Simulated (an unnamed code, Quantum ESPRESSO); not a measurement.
# Work function of Rh(100), 5 layers, one monolayer of S on top sites, part 4 of 5

Aim: the work function of each face of Rh(100), 5 layers, one monolayer of S on top sites, and how it moves with functional, pseudopotentials and boundary condition.

Quantum ESPRESSO 7.5; plane-wave DFT, PBE, GBRV ultrasoft pseudopotentials; geometry and cross-check by the unnamed code with PAW datasets.

So far. Step 8 (SCF with pw.x: open boundaries by the effective …): The upper level is 5.114 eV against 5.113 eV from the periodic run.

## (9) Self-consistent run: PBEsol, GBRV ultrasoft

The geometry stays; functional or pseudopotentials change.

Level of this step: plane-wave DFT, PBEsol, GBRV ultrasoft pseudopotentials (Quantum ESPRESSO 7.5).

Contents of gbrv-pbesol.in:

```
&control
  prefix = 'gbrv-pbesol'
  outdir = './out'
  pseudo_dir = './pseudo'
  calculation = 'scf'
  tprnfor = .true.
/
&system
  ibrav = 0
  nat = 6
  ntyp = 2
  ecutwfc = 40
  ecutrho = 200
  occupations = 'smearing'
  smearing = 'mv'
  degauss = 0.02
  assume_isolated = 'esm'
  esm_bc = 'bc1'
/
&electrons
  conv_thr = 1e-07
  mixing_beta = 0.4
  electron_maxstep = 120
  mixing_mode = 'local-TF'
/
ATOMIC_SPECIES
  Rh  102.9055  rh_pbesol_v1.4.uspp.F.UPF
  S   32.0600  s_pbesol_v1.4.uspp.F.UPF
CELL_PARAMETERS angstrom
  2.68700576850000 0.00000000000000 0.00000000000000
  0.00000000000000 2.68700576850000 0.00000000000000
  0.00000000000000 0.00000000000000 26.60000000000000
ATOMIC_POSITIONS crystal
  Rh  0.000000000000 0.000000000000 -0.185982623523
  Rh  0.500000000000 0.500000000000 -0.114554052123
  Rh  0.000000000000 0.000000000000 -0.043125480723
  Rh  0.500000000000 0.500000000000 0.029824645606
  Rh  0.000000000000 0.000000000000 0.102786210192
  S   0.000000000000 0.000000000000 0.185982623523
K_POINTS automatic
  10 10 1 0 0 0
```

Launch:

```console
> OMP_NUM_THREADS=1 mpirun -n 4 pw.x -nk 4 -in gbrv-pbesol.in > gbrv-pbesol.out
```

The program printed:

```text
[banner, memory and clock lines left out]
Program PWSCF v.7.5 starts
[citation notice left out]

[...]
Message from routine setup:
[...]
bravais-lattice index     =            0
     lattice parameter (alat)  =       5.0777  a.u.
     unit-cell volume          =    1296.0311 (a.u.)^3
     number of atoms/cell      =            6
     number of atomic types    =            2
     number of electrons       =        81.00
     number of Kohn-Sham states=           49
     kinetic-energy cutoff     =      40.0000  Ry
     charge density cutoff     =     200.0000  Ry
     scf convergence threshold =      1.0E-07
     mixing beta               =       0.4000
     number of iterations used =            8  local-TF  mixing
     Exchange-correlation= SLA  PW   PSX  PSC
                           (   1   4  10   8   0   0   0)

     Effective Screening Medium Method
     Boundary Conditions: Vacuum-Slab-Vacuum
     total charge in unit cell        =   0.0000
     grid points for fit at edges     =        4

[...]
PseudoPot. # 1 for Rh read from file:
     ./pseudo/rh_pbesol_v1.4.uspp.F.UPF
     Pseudo is Ultrasoft + core correction, Zval = 15.0
     Generated by new atomic code, or converted to UPF format
     Using radial grid of  969 points,  7 beta functions with:
                l(1) =   0
                l(2) =   0
                l(3) =   1
                l(4) =   1
                l(5) =   2
                l(6) =   2
                l(7) =   2
     Q(r) pseudized with  8 coefficients,  rinner =    1.200   1.200   1.200
                                                       1.200   1.200

     PseudoPot. # 2 for S  read from file:
     ./pseudo/s_pbesol_v1.4.uspp.F.UPF
     Pseudo is Ultrasoft + core correction, Zval =  6.0
     Generated by new atomic code, or converted to UPF format
     Using radial grid of  907 points,  6 beta functions with:
                l(1) =   0
                l(2) =   0
                l(3) =   1
                l(4) =   1
                l(5) =   2
                l(6) =   2
     Q(r) pseudized with  8 coefficients,  rinner =    1.300   1.300   1.300
                                                       1.300   1.300

     atomic species   valence    mass     pseudopotential
     Rh               15.00   102.90550     Rh( 1.00)
     S                 6.00    32.06000     S ( 1.00)

      8 Sym. Ops. (no inversion) found

[...]
number of k points=    21  Marzari-Vanderbilt smearing, width (Ry)=  0.0200
[...]
Dense  grid:    62047 G-vectors     FFT dimensions: (  24,  24, 240)

     Smooth grid:    44311 G-vectors     FFT dimensions: (  24,  24, 216)

     Initial potential from superposition of free atoms

     starting charge      78.4995, renormalised to      81.0000

     negative rho (up, down):  2.734E-01 0.000E+00
     Starting wfcs are   64 randomized atomic wfcs

     Self-consistent Calculation

     iteration #  1     ecut=    40.00 Ry     beta= 0.40
     Davidson diagonalization with overlap
     c_bands:  2 eigenvalues not converged
     c_bands:  3 eigenvalues not converged
     c_bands:  2 eigenvalues not converged
     ethr =  1.00E-02,  avg # of iterations = 11.2

     negative rho (up, down):  3.195E-01 0.000E+00

     total energy              =    -875.98620942 Ry
     estimated scf accuracy    <     565.54111247 Ry

     iteration #  2     ecut=    40.00 Ry     beta= 0.40
[...]
negative rho (up, down):  3.367E-01 0.000E+00

[...]
total energy              =    -876.43021370 Ry
     estimated scf accuracy    <     111.69155562 Ry

     iteration #  3     ecut=    40.00 Ry     beta= 0.40
[...]
negative rho (up, down):  3.324E-01 0.000E+00

[...]
total energy              =    -877.96719051 Ry
     estimated scf accuracy    <      57.88388704 Ry

     iteration #  4     ecut=    40.00 Ry     beta= 0.40
[...]
negative rho (up, down):  3.862E-01 0.000E+00

[...]
total energy              =    -873.86559611 Ry
     estimated scf accuracy    <      57.96972143 Ry

     iteration #  5     ecut=    40.00 Ry     beta= 0.40
[...]
c_bands:  3 eigenvalues not converged
     c_bands:  1 eigenvalues not converged
[...]
negative rho (up, down):  3.241E-01 0.000E+00

[...]
total energy              =    -879.83667886 Ry
     estimated scf accuracy    <     161.38124181 Ry

     iteration #  6     ecut=    40.00 Ry     beta= 0.40
[...]
negative rho (up, down):  3.255E-01 0.000E+00

[...]
total energy              =    -881.65219551 Ry
     estimated scf accuracy    <      31.58397024 Ry

[...]
iteration # 45     ecut=    40.00 Ry     beta= 0.40
[...]
negative rho (up, down):  2.828E-01 0.000E+00

[...]
total energy              =    -879.68400178 Ry
     estimated scf accuracy    <       0.00000449 Ry

     iteration # 46     ecut=    40.00 Ry     beta= 0.40
[...]
negative rho (up, down):  2.827E-01 0.000E+00

[...]
total energy              =    -879.68407952 Ry
     estimated scf accuracy    <       0.00000152 Ry

     iteration # 47     ecut=    40.00 Ry     beta= 0.40
[...]
negative rho (up, down):  2.827E-01 0.000E+00

[...]
total energy              =    -879.68409459 Ry
     estimated scf accuracy    <       0.00000018 Ry

     iteration # 48     ecut=    40.00 Ry     beta= 0.40
[...]
negative rho (up, down):  2.827E-01 0.000E+00

[...]
End of self-consistent calculation

          k = 0.0000 0.0000 0.0000 (  5501 PWs)   bands (ev):

   -52.0968 -51.9381 -51.7471 -51.7220 -51.7220 -51.6057 -51.6057 -51.5303
   -51.5124 -51.5124 -51.2801 -51.2801 -51.0968 -51.0736 -51.0736 -20.0957
   -12.7380 -11.6999 -11.2259 -10.8571 -10.5501 -10.4439 -10.2635 -10.0919
    -9.5284  -8.8151  -8.3927  -7.9388  -7.9388  -7.2860  -7.2860  -6.8655
    -6.5781  -6.3546  -6.3546  -6.3198  -5.9444  -5.5566  -5.3178  -5.3178
    -5.1144  -4.9375  -4.7186  -4.5593  -4.4770  -4.4770  -3.0318  -2.9096
    -2.9096

          k = 0.0000 0.1000 0.0000 (  5505 PWs)   bands (ev):

   -52.0845 -51.9414 -51.7928 -51.7240 -51.7145 -51.6423 -51.6025 -51.5536
   -51.5198 -51.5113 -51.3141 -51.2782 -51.1107 -51.0923 -51.0712 -19.9464
   -12.4873 -11.4989 -11.0546 -10.6763 -10.3822 -10.2958 -10.1145  -9.9330
    -9.3869  -8.7305  -8.2751  -8.0213  -7.8762  -7.5764  -7.3141  -7.2496
    -6.7038  -6.5508  -6.3326  -6.2314  -6.0168  -5.7146  -5.6913  -5.4920
    -5.3012  -5.0192  -4.8971  -4.7026  -4.3866  -4.1478  -3.7163  -2.8248
    -2.0465

[...]
the Fermi energy is    -5.1873 ev

!    total energy              =    -879.68406958 Ry
     estimated scf accuracy    <       0.00000009 Ry
     smearing contrib. (-TS)   =       0.00002941 Ry
     internal energy E=F+TS    =    -879.68409900 Ry

     The total energy is F=E-TS. E is the sum of the following terms:
     one-electron contribution =   21322.33784587 Ry
     hartree contribution      =  -10665.46891567 Ry
     xc contribution           =    -156.94016625 Ry
     ewald contribution        =  -11379.61286294 Ry

     convergence has been achieved in  48 iterations

     negative rho (up, down):  2.827E-01 0.000E+00

     Forces acting on atoms (cartesian axes, Ry/au):

     atom    1 type  1   force =     0.00000000    0.00000000    0.03097554
     atom    2 type  1   force =     0.00000000    0.00000000   -0.02185981
     atom    3 type  1   force =     0.00000000    0.00000000    0.00893826
     atom    4 type  1   force =     0.00000000    0.00000000    0.00206115
     atom    5 type  1   force =     0.00000000    0.00000000   -0.00708783
     atom    6 type  2   force =     0.00000000    0.00000000   -0.01282562

     Total force =     0.041668     Total SCF correction =     0.002104

[...]
```

Hardware: 4 MPI ranks of Arm Neoverse V2, shared host.

Numbers from this step:

| Item | Value |
| --- | --- |
| free energy | -11968.7115 eV |
| Fermi energy | -5.187 eV |
| vacuum line at the lower end of the cell, over the Fermi level | 5.204 eV |
| vacuum line at the upper end of the cell, over the Fermi level | 5.171 eV |

The potential energy, planar mean oscillates, so the rows of the table below give means over windows of 1.94 Å about each position, cut where the curve ends. Its maxima inside the range that stand out by 2 % of the span (Å: eV): -4.0: -2.85, -2.1: -3.14, -0.2: -2.65, 1.8: -2.61, 3.9: 1.30. Its minima: -5.0: -15.6, -3.0: -15.8, -1.1: -15.9, 0.8: -15.9, 2.8: -15.7, 5.0: -17.4.

Electrostatic potential energy of an electron; zero at the Fermi level. Table of potential energy, planar mean by z; means over each step:

```csv
z (Å),"potential energy, planar mean (eV)"
-12.33,5.20
-10.39,5.20
-8.45,5.19
-6.51,2.89
-4.57,-9.43
-2.63,-9.81
-0.69,-9.56
1.25,-9.50
3.19,-7.62
5.13,-7.42
7.07,4.93
9.01,5.17
10.95,5.17
12.89,5.17
```

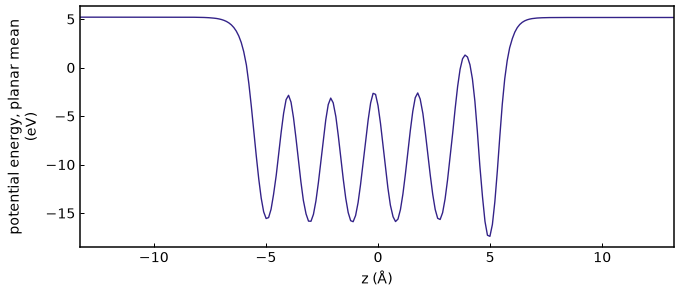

Potential energy, planar mean against z.

The upper face goes from 5.114 eV (PBE, GBRV) to 5.171 eV, a change of +0.057 eV.

## (10) Self-consistent run: Wu-Cohen, GBRV ultrasoft

Level of this step: plane-wave DFT, Wu-Cohen, GBRV ultrasoft pseudopotentials made under PBE (Quantum ESPRESSO 7.5). input_dft overrides the functional of the files.

gbrv-wc.in, as its differences from the input of step 9:

```diff
@@ -1,3 +1,3 @@
 &control
-  prefix = 'gbrv-pbesol'
+  prefix = 'gbrv-wc'
   outdir = './out'
@@ -13,2 +13,3 @@
   ecutrho = 200
+  input_dft = 'wc'
   occupations = 'smearing'
@@ -26,4 +27,4 @@
 ATOMIC_SPECIES
-  Rh  102.9055  rh_pbesol_v1.4.uspp.F.UPF
-  S   32.0600  s_pbesol_v1.4.uspp.F.UPF
+  Rh  102.9055  rh_pbe_v1.4.uspp.F.UPF
+  S   32.0600  s_pbe_v1.4.uspp.F.UPF
 CELL_PARAMETERS angstrom
```

Launch:

```console
> OMP_NUM_THREADS=1 mpirun -n 4 pw.x -nk 4 -in gbrv-wc.in > gbrv-wc.out
```

The program printed:

```text
[banner, memory and clock lines left out]
Program PWSCF v.7.5 starts
[citation notice left out]

[...]
Message from routine setup:
[...]
bravais-lattice index     =            0
     lattice parameter (alat)  =       5.0777  a.u.
     unit-cell volume          =    1296.0311 (a.u.)^3
     number of atoms/cell      =            6
     number of atomic types    =            2
     number of electrons       =        81.00
     number of Kohn-Sham states=           49
     kinetic-energy cutoff     =      40.0000  Ry
     charge density cutoff     =     200.0000  Ry
     scf convergence threshold =      1.0E-07
     mixing beta               =       0.4000
     number of iterations used =            8  local-TF  mixing
     Exchange-correlation= WC
                           (   1   4  11   4   0   0   0)

     Effective Screening Medium Method
     Boundary Conditions: Vacuum-Slab-Vacuum
     total charge in unit cell        =   0.0000
     grid points for fit at edges     =        4

[...]
PseudoPot. # 1 for Rh read from file:
     ./pseudo/rh_pbe_v1.4.uspp.F.UPF
     Pseudo is Ultrasoft + core correction, Zval = 15.0
     Generated by new atomic code, or converted to UPF format
     Using radial grid of  969 points,  7 beta functions with:
                l(1) =   0
                l(2) =   0
                l(3) =   1
                l(4) =   1
                l(5) =   2
                l(6) =   2
                l(7) =   2
     Q(r) pseudized with  8 coefficients,  rinner =    1.200   1.200   1.200
                                                       1.200   1.200

     PseudoPot. # 2 for S  read from file:
     ./pseudo/s_pbe_v1.4.uspp.F.UPF
     Pseudo is Ultrasoft + core correction, Zval =  6.0
     Generated by new atomic code, or converted to UPF format
     Using radial grid of  907 points,  6 beta functions with:
                l(1) =   0
                l(2) =   0
                l(3) =   1
                l(4) =   1
                l(5) =   2
                l(6) =   2
     Q(r) pseudized with  8 coefficients,  rinner =    1.300   1.300   1.300
                                                       1.300   1.300

     atomic species   valence    mass     pseudopotential
     Rh               15.00   102.90550     Rh( 1.00)
     S                 6.00    32.06000     S ( 1.00)

      8 Sym. Ops. (no inversion) found

[...]
number of k points=    21  Marzari-Vanderbilt smearing, width (Ry)=  0.0200
[...]
Dense  grid:    62047 G-vectors     FFT dimensions: (  24,  24, 240)

     Smooth grid:    44311 G-vectors     FFT dimensions: (  24,  24, 216)

     Initial potential from superposition of free atoms

     starting charge      78.4995, renormalised to      81.0000

     negative rho (up, down):  2.822E-01 0.000E+00
     Starting wfcs are   64 randomized atomic wfcs

     Self-consistent Calculation

     iteration #  1     ecut=    40.00 Ry     beta= 0.40
     Davidson diagonalization with overlap
     c_bands:  3 eigenvalues not converged
     c_bands:  3 eigenvalues not converged
     c_bands:  3 eigenvalues not converged
     c_bands:  5 eigenvalues not converged
     c_bands:  4 eigenvalues not converged
     c_bands:  3 eigenvalues not converged
     ethr =  1.00E-02,  avg # of iterations = 14.3

     negative rho (up, down):  3.423E-01 0.000E+00

     total energy              =    -873.36515043 Ry
     estimated scf accuracy    <     589.76480255 Ry

     iteration #  2     ecut=    40.00 Ry     beta= 0.40
[...]
negative rho (up, down):  3.702E-01 0.000E+00

[...]
total energy              =    -875.79004632 Ry
     estimated scf accuracy    <     102.69654990 Ry

     iteration #  3     ecut=    40.00 Ry     beta= 0.40
[...]
negative rho (up, down):  3.538E-01 0.000E+00

[...]
total energy              =    -875.66108852 Ry
     estimated scf accuracy    <      44.97684663 Ry

     iteration #  4     ecut=    40.00 Ry     beta= 0.40
[...]
negative rho (up, down):  3.215E-01 0.000E+00

[...]
total energy              =    -878.21588567 Ry
     estimated scf accuracy    <       6.80001568 Ry

     iteration #  5     ecut=    40.00 Ry     beta= 0.40
[...]
negative rho (up, down):  3.207E-01 0.000E+00

[...]
total energy              =    -878.75553044 Ry
     estimated scf accuracy    <       4.37096227 Ry

     iteration #  6     ecut=    40.00 Ry     beta= 0.40
[...]
c_bands:  4 eigenvalues not converged
[...]
negative rho (up, down):  3.083E-01 0.000E+00

[...]
total energy              =    -879.32021922 Ry
     estimated scf accuracy    <      46.69905685 Ry

[...]
iteration # 50     ecut=    40.00 Ry     beta= 0.40
[...]
negative rho (up, down):  2.911E-01 0.000E+00

[...]
total energy              =    -879.45717592 Ry
     estimated scf accuracy    <       0.00000129 Ry

     iteration # 51     ecut=    40.00 Ry     beta= 0.40
[...]
negative rho (up, down):  2.912E-01 0.000E+00

[...]
total energy              =    -879.45716836 Ry
     estimated scf accuracy    <       0.00000011 Ry

     iteration # 52     ecut=    40.00 Ry     beta= 0.40
[...]
negative rho (up, down):  2.912E-01 0.000E+00

[...]
total energy              =    -879.45714777 Ry
     estimated scf accuracy    <       0.00000021 Ry

     iteration # 53     ecut=    40.00 Ry     beta= 0.40
[...]
negative rho (up, down):  2.912E-01 0.000E+00

[...]
End of self-consistent calculation

          k = 0.0000 0.0000 0.0000 (  5501 PWs)   bands (ev):

   -52.0939 -51.9356 -51.7443 -51.7186 -51.7186 -51.6021 -51.6021 -51.5268
   -51.5086 -51.5086 -51.2781 -51.2781 -51.0930 -51.0702 -51.0702 -20.1133
   -12.7114 -11.6768 -11.2149 -10.8495 -10.5371 -10.4290 -10.2567 -10.0784
    -9.5224  -8.8103  -8.3885  -7.9344  -7.9344  -7.2818  -7.2818  -6.8613
    -6.5697  -6.3496  -6.3496  -6.3157  -5.9441  -5.5552  -5.3114  -5.3114
    -5.1128  -4.9153  -4.7158  -4.5560  -4.4694  -4.4694  -2.9966  -2.9046
    -2.9046

          k = 0.0000 0.1000 0.0000 (  5505 PWs)   bands (ev):

   -52.0816 -51.9389 -51.7900 -51.7207 -51.7112 -51.6389 -51.5990 -51.5500
   -51.5162 -51.5075 -51.3121 -51.2762 -51.1074 -51.0885 -51.0678 -19.9643
   -12.4606 -11.4761 -11.0437 -10.6681 -10.3698 -10.2818 -10.1059  -9.9202
    -9.3798  -8.7250  -8.2706  -8.0167  -7.8717  -7.5720  -7.3102  -7.2431
    -6.6973  -6.5469  -6.3306  -6.2230  -6.0157  -5.7114  -5.6809  -5.4894
    -5.2904  -5.0154  -4.8934  -4.6992  -4.3798  -4.1358  -3.7039  -2.8200
    -2.0162

[...]
the Fermi energy is    -5.1820 ev

!    total energy              =    -879.45712969 Ry
     estimated scf accuracy    <       0.00000008 Ry
     smearing contrib. (-TS)   =       0.00000459 Ry
     internal energy E=F+TS    =    -879.45713428 Ry

     The total energy is F=E-TS. E is the sum of the following terms:
     one-electron contribution =   21323.06798604 Ry
     hartree contribution      =  -10665.61545264 Ry
     xc contribution           =    -157.29680474 Ry
     ewald contribution        =  -11379.61286294 Ry

     convergence has been achieved in  53 iterations

     negative rho (up, down):  2.912E-01 0.000E+00

     Forces acting on atoms (cartesian axes, Ry/au):

     atom    1 type  1   force =     0.00000000    0.00000000    0.02695686
     atom    2 type  1   force =     0.00000000    0.00000000   -0.02194102
     atom    3 type  1   force =     0.00000000    0.00000000    0.00912612
     atom    4 type  1   force =     0.00000000    0.00000000    0.00222579
     atom    5 type  1   force =     0.00000000    0.00000000   -0.00675245
     atom    6 type  2   force =     0.00000000    0.00000000   -0.00942212

     Total force =     0.037825     Total SCF correction =     0.002593

[...]
```

Numbers from this step:

- free energy: -11965.6238 eV
- Fermi energy: -5.182 eV
- vacuum line at the upper end of the cell, over the Fermi level: 5.160 eV

The potential energy, planar mean oscillates, so the rows of the table below give means over windows of 1.94 Å about each position, cut where the curve ends. Its maxima inside the range that stand out by 2 % of the span (Å: eV): -4.0: -2.87, -2.1: -3.15, -0.2: -2.66, 1.8: -2.62, 3.9: 1.29. Its minima: -5.0: -15.5, -3.0: -15.8, -1.1: -15.8, 0.8: -15.8, 2.8: -15.6, 5.0: -17.2.

Electrostatic potential energy of an electron; zero at the Fermi level. Potential energy, planar mean against z; means over each step:

```csv
z (Å),"potential energy, planar mean (eV)"
-12.33,5.20
-10.39,5.20
-8.45,5.19
-6.51,2.91
-4.57,-9.41
-2.63,-9.79
-0.69,-9.54
1.25,-9.48
3.19,-7.59
5.13,-7.36
7.07,4.93
9.01,5.16
10.95,5.16
12.89,5.16
```

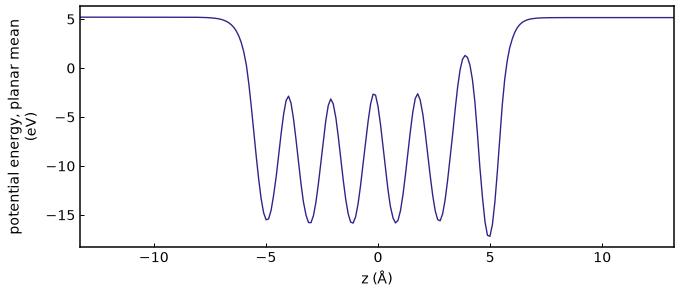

Potential energy, planar mean against z.

The upper face goes from 5.114 eV (PBE, GBRV) to 5.160 eV, a change of +0.047 eV.

(Continued in part 5 of 5.)

[Logs are printed without paths, hosts, clocks, repeated set-up lines and the standing remarks that a program may print on its own settings, such as how far it seeks lower states.]

[Hosts, paths, dates, database ids (printed as entryN), source tags and the programs' standing remarks are cut or masked in the printed files.]

[Maps of the electrostatic potential energy from the unnamed code leave out the sawtooth potential of an applied field or a dipole correction, so their vacuum need not be flat; planar profiles and work functions include it.]
